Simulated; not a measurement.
# FH₅O₂Si₂ (SMILES O[SiH2][SiH](O)F): what the fields show

Input

```
crystal:
  periodic: [false, false, false]
  atoms:
    - {symbol: O, position_ang: [-1.518432, 0.514119, -0.738151]}
    - {symbol: Si, position_ang: [-0.930773, -0.209932, 0.639070]}
    - {symbol: Si, position_ang: [1.370069, -0.175319, 0.155021]}
    - {symbol: O, position_ang: [1.476225, 0.043802, -1.461825]}
    - {symbol: F, position_ang: [2.047571, 1.043341, 0.943211]}
    - {symbol: H, position_ang: [-2.461243, 0.668945, -0.811077]}
    - {symbol: H, position_ang: [-1.472472, -1.591403, 0.792945]}
    - {symbol: H, position_ang: [-1.315771, 0.554204, 1.858987]}
    - {symbol: H, position_ang: [2.167176, -1.374834, 0.495428]}
    - {symbol: H, position_ang: [0.720650, 0.475978, -1.870709]}
basis:
  gaussian: {orbitals: def2-TZVPP}
hamiltonian: {xc: pbe0, dispersion: d4}
output: {orbitals: {seedname: orbitals}}
```

Command:

```sh
dft run in.yaml --threads 2 --pin off --events-out ev --progress --plain --max-ram 32768MiB --backend cpu
```

Geometry: PBE0-D4/def2-TZVP.

The calculation used RKS PBE0-D4/def2-TZVPP.

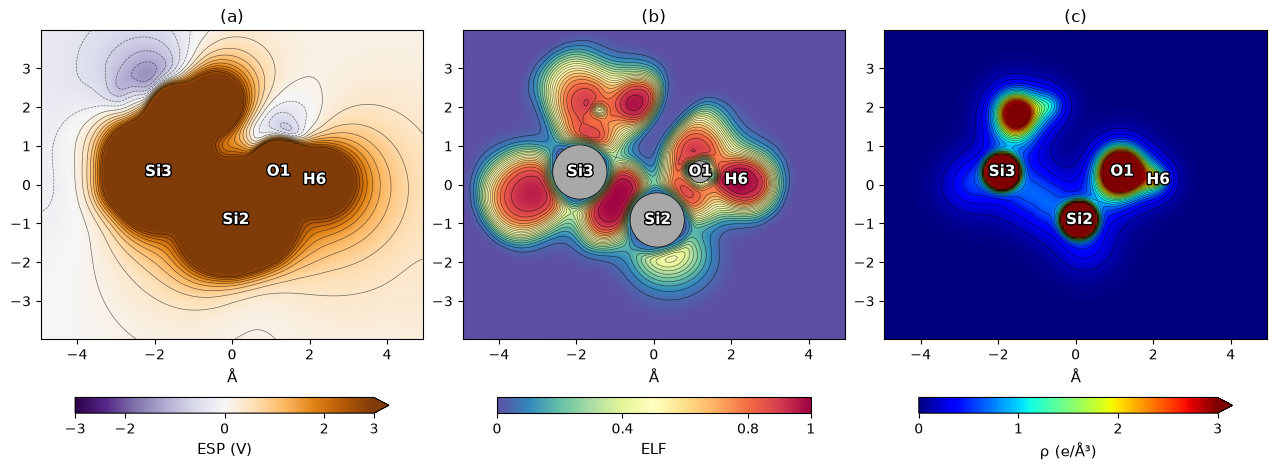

Figure 1. (a) molecular electrostatic potential; (b) ELF; (c) electron density on the plane of atoms Si2, O1 and H6. Grey discs cover the atomic cores in the ELF map.

What does the map show?

Atoms in the plane: O, Si and H.
Si–O (1.66 Å): the density is about 1.1 e/Å³ at the midpoint; the ELF peaks at about 0.85 between the atoms, as expected for a shared but strongly polarised pair.
Si–Si (2.35 Å): ρ at the midpoint is about 0.67 e/Å³; the ELF peaks at about 1 between the atoms; localised, covalent bonding.
O–H (0.96 Å): ρ at the midpoint is about 3.8 e/Å³; the ELF climbs to about 1 towards the hydrogen, as it does in any bond to H; an ordinary covalent bond to hydrogen.
The ELF also peaks beside O1 and O4, away from the bonds: lone-pair regions.
In this plane, outside the dense part of the molecule, the potential is most negative (−1.5 V) near O4, which lies off the plane.

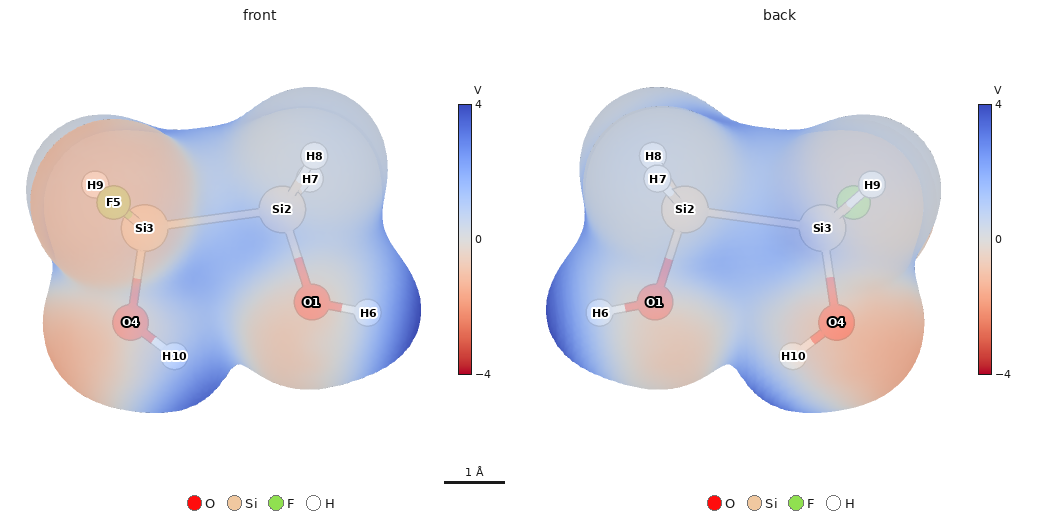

Figure 2. The molecular electrostatic potential painted on the density surface at 0.004 e/bohr³, seen from the front and from behind; the colour scale runs from red (negative) to blue (positive).

Which sites attract a positive test charge, and which a negative one?

A positive charge is drawn to the negative regions and a negative charge to the positive ones. The most negative region (about −1.4 V, or −32 kcal/mol for a unit charge) lies over O4, the most positive (about +3.8 V, or +88 kcal/mol for a unit charge) over H6. O4 is a likely acceptor of a hydrogen bond.

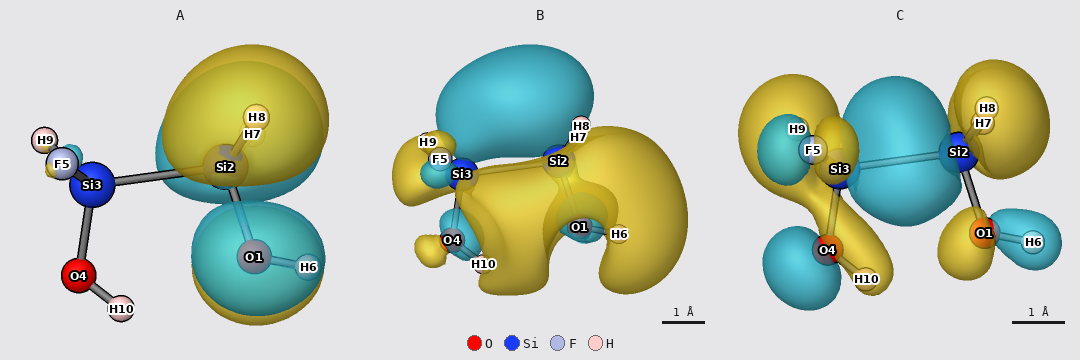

Figure 3. Three frontier orbitals at ±0.06 Å⁻³ᐟ² (yellow and cyan are the two phases), in no order.

Which picture is the HOMO−1, the HOMO and the LUMO?

A is the HOMO−1 (−9.03 eV). It lies mainly on O1 (about 35 %), Si2 (about 25 %), H8 (about 20 %) and H7 (about 15 %). C is the HOMO (−8.06 eV). By Hirshfeld shares it lies mainly on Si2 (about 30 %), Si3 (about 30 %), O4 (about 10 %) and H9 (about 10 %). B is the LUMO (−0.82 eV). By Hirshfeld shares it lies mainly on Si2 (about 40 %), Si3 (about 20 %), H6 (about 10 %) and O1 (about 10 %).

What is the HOMO–LUMO gap?

7.24 eV between the orbital energies.
